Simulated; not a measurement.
BH2Cl3: several calculations on one system

**1. Relaxation**

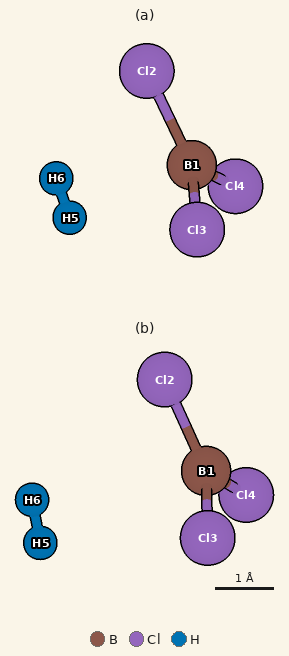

The structure of BH2Cl3 before (top) and after (bottom) a relaxation, at one scale.

Style: ball-and-stick. Shown at a tilt.

The run was meant to prepare an end point of a later path (reaction) calculation, from a guessed geometry; whether the relaxed structure still is that end point isn't judged here.

Level of theory: RKS PBE-D4/def2-SVP.

The input:
```yaml
crystal:
  periodic: [false, false, false]
  atoms:
    - { symbol: B, position_ang: [-0.000884, 0.281328, 0.083919] }
    - { symbol: Cl, position_ang: [-0.006609, 0.625595, 1.873578] }
    - { symbol: Cl, position_ang: [1.521909, 0.214328, -0.773453] }
    - { symbol: Cl, position_ang: [-1.522898, 0.15144, -0.766078] }
    - { symbol: H, position_ang: [0.099307, -2.07158, 0.540138] }
    - { symbol: H, position_ang: [0.026975, -1.871711, 1.228197] }
basis:
  gaussian: { orbitals: def2-SVP }
hamiltonian:
  xc: pbe
  dispersion: d4
relax:
  f_tol: 0.03
  max_steps: 50
```

Run as
```bash
dft run input.yaml --threads 1 --pin off --max-ram 2048MiB --backend cpu --events-out ev --progress --plain --runs-dir out
```

Describe what moved and what it gained.

Answer. H5 moves most after the best rigid fit: 0.58 Å. Largest moves by element: H 0.58 Å, Cl 0.33 Å, B 0.29 Å. Some distances before and after: B1–Cl2 1.822 → 1.754 Å, H5–H6 0.720 → 0.768 Å. After 8 accepted moves (10 points after the start) the energy has fallen by 21.6 kJ/mol. The largest force component goes from 1.8 to 0.004 eV/Å. The line search rejected the trial steps at points 2, 7 of the run, counted from 0. The forces were under the threshold at step 6 (counted from 0), but the run went on from there.

Limits of the set-up: the start holds two separate molecules, 2.4 Å apart at their closest, whose relative position is a soft coordinate.

**2. Relaxation**

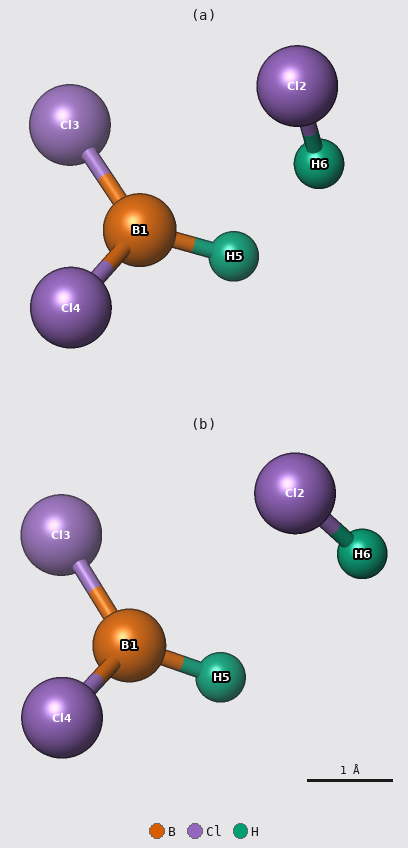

The structure of BH$_{2}$Cl$_{3}$ before (top) and after (bottom) a relaxation, at one scale.

The picture is a ball-and-stick view, seen from a free direction.

The run was meant to prepare an end point of a later path (reaction) calculation, from a guessed geometry; whether the relaxed structure still is that end point isn't judged here.

Computed with an electronic-structure code, RKS PBE-D4/def2-SVP. (no spin polarisation; force threshold 0.03 eV/Å; at most 50 steps)

> Describe what moved and what it gained.

The atom that moves furthest after the best rigid fit is H6 (0.60 Å). By element the largest moves are H 0.60 Å, B 0.16 Å, Cl 0.11 Å. Near-neighbour distances that change, for instance: Cl2–H6 1.338 → 1.298 Å, B1–H5 1.201 → 1.210 Å. Over 12 accepted moves (15 points after the start) the energy falls by 4.82 kJ/mol. Largest force component: 0.84 eV/Å at the start, 0.029 eV/Å at the end. The line search rejected the trial steps at points 8, 12, 14 of the run, counted from 0. The forces were under the threshold at step 13 (counted from 0), but the run went on from there.

**3. Path**

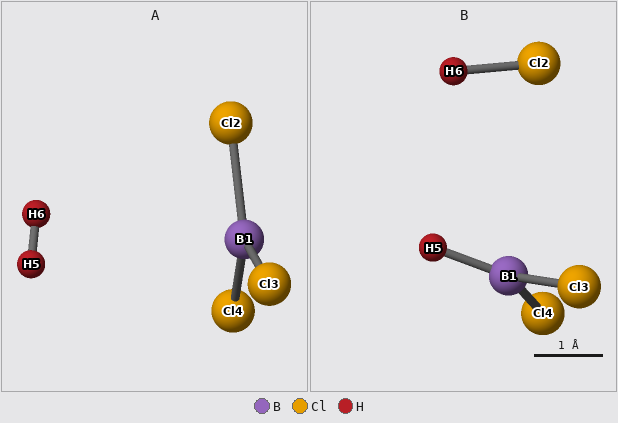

The two relaxed end points of a path for BH2Cl3, made up at the start of BCl3 and H2. A ball-and-stick model, seen at a tilt.

The calculation used RKS PBE-D4/def2-SVP.

Run with 5 movable images; climbing image; force threshold 0.05 eV/Å; iteration limit 60.

Start:
```xyz
6

B    -0.0107    0.5705    0.0529
Cl   -0.0174    0.9267    1.7703
Cl    1.5100    0.4245   -0.8051
Cl   -1.5248    0.3669   -0.8049
H     0.1064   -2.6396    0.6384
H     0.0543   -2.3196    1.3348
```

End:
```xyz
6

B     0.0215   -0.4256   -0.6273
Cl    0.0038   -0.0684    2.5824
Cl    1.5216    0.4177   -0.9443
Cl   -1.5189    0.3379   -0.9524
H     0.0509   -1.5800   -0.2671
H     0.0389   -1.3522    2.3949
```

**What barrier does the band find between them, and by what path?**

Forward barrier 29.8 kcal/mol, backward barrier 14.4 kcal/mol, with image 3 at the top; the reaction energy is +15.4 kcal/mol. Breaking: B1–Cl2 (1.75 → 2.13 at the top → 3.23 Å), H5–H6 (0.77 → 1.08 at the top → 2.67 Å). Forming: B1–H5 (3.27 → 1.31 at the top → 1.21 Å), Cl2–H6 (3.28 → 1.55 at the top → 1.30 Å). The band converged in 39 iterations. The largest component of the band force went from 3.7 to 0.032 eV/Å. The climbing image converged on the top of the path. Its vibrational analysis gives one imaginary mode (657i cm⁻¹), as a transition state must have.

Energies of the converged images:

```json
{"image": "0", "path (Å)": "0.00", "E (kcal/mol)": "0.0"}
{"image": "1", "path (Å)": "0.73", "E (kcal/mol)": "1.5"}
{"image": "2", "path (Å)": "1.45", "E (kcal/mol)": "12.1"}
{"image": "3", "path (Å)": "2.18", "E (kcal/mol)": "29.8"}
{"image": "4", "path (Å)": "2.77", "E (kcal/mol)": "19.4"}
{"image": "5", "path (Å)": "3.37", "E (kcal/mol)": "15.8"}
{"image": "6", "path (Å)": "3.96", "E (kcal/mol)": "15.4"}
```

The geometry at the top of the path:

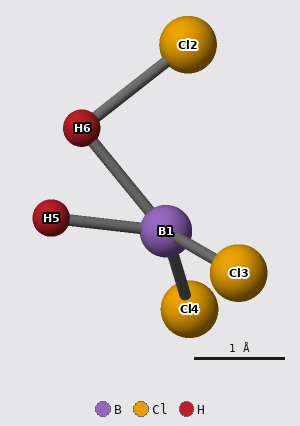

Limits of the set-up: the start holds two separate molecules, 3.2 Å apart at their closest, whose relative position is a soft coordinate.

The run took 6.1 min on 1 thread of Arm Neoverse V1 (shared host), peak memory 0.14 GiB.
